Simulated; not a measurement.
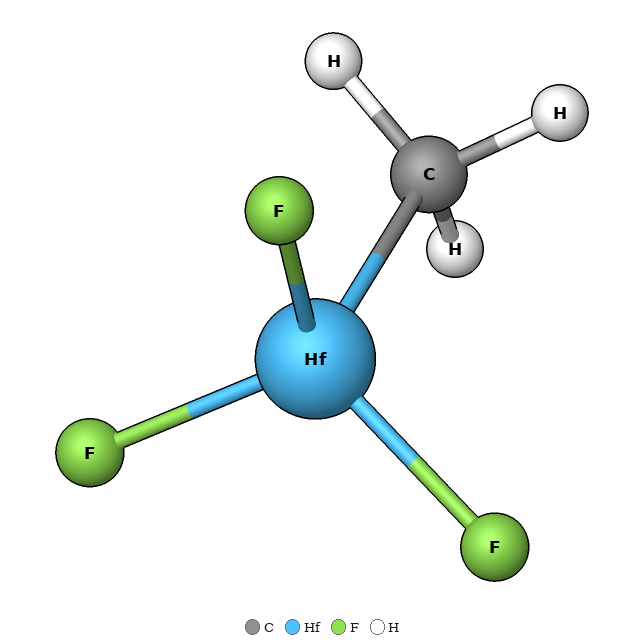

Charge 0, singlet. Harmonic vibrations computed with RKS PBE0-D4/def2-TZVP, core potentials on Hf at a stationary point of the same level.

How many imaginary frequencies does it have?

Answer. A minimum: no imaginary frequency, and the lowest mode lies at 79 cm⁻¹.

List the wavenumbers.

Answer. 18 modes: 79, 142, 142, 150, 161, 161, 515, 538, 538, 652, 652, 660, 1195, 1418, 1418, 3023, 3109, 3110 cm⁻¹.

Timing: a run of the PBE0-D4/def2-TZVP vibrational analysis behind this (8 atoms in its input) took 71 s of wall time on 4 threads of Arm Neoverse V2. The host was shared with other jobs. The program was a development build.
